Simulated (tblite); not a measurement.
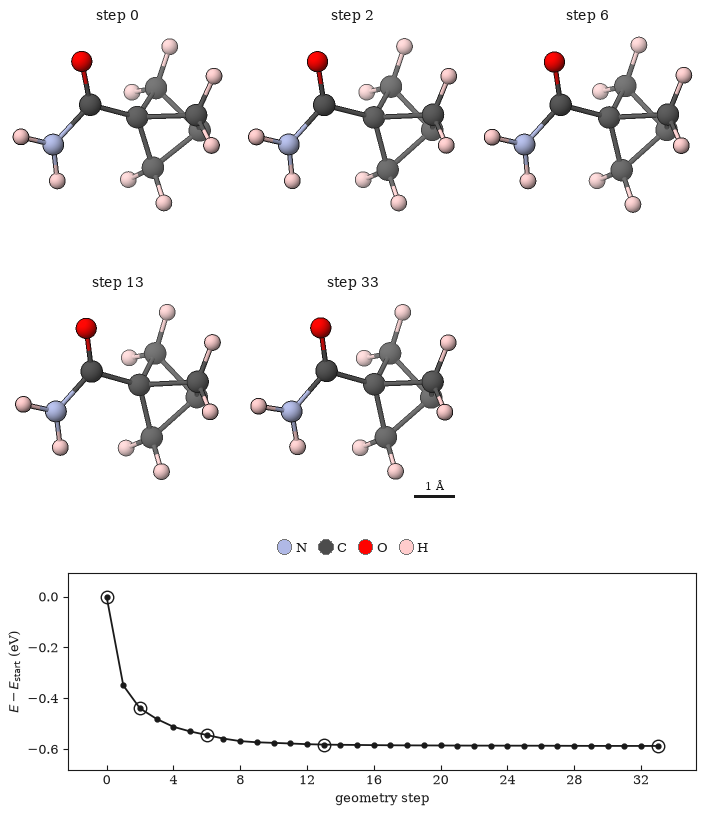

Frames of a relaxation of C₆H₈NO (multiplicity 2), marked on the history of the run. A ball-and-stick model, seen at a tilt.

Method: GFN2-xTB geometry optimisation, gas phase (tblite 0.8.0). 

**What happens along the run?**

Over 33 geometry steps the energy falls by 0.588 eV. The atom that moves furthest after the best rigid fit is an H atom (0.15 Å). Largest moves by element: H 0.15 Å, O 0.12 Å, C 0.10 Å, N 0.10 Å. Among the contacts that change: C–O 1.247 → 1.207 Å, C–C 1.484 → 1.513 Å, C–N 1.373 → 1.350 Å, C–H 1.106 → 1.084 Å. Among the angles between lasting bonds that change: C–C–C 78.4° → 70.6°, C–C–C 78.2° → 70.5°, N–C–O 117.7° → 123.8°. From step 0 to 2: a C atom moves most (0.08 Å), energy −0.440 eV. From step 2 to 6: the O atom moves most (0.06 Å), energy −0.105 eV. From step 6 to 13: an H atom moves most (0.07 Å), energy −0.038 eV. From step 13 to 33: an H atom moves most (0.07 Å), energy −0.005 eV.

Run time: the GFN2-xTB geometry optimisation behind this (16 atoms in its input) needed 0.19 s of wall time on one thread of Arm Neoverse V1, with a peak memory of 0.17 GiB. The host was shared with other jobs.
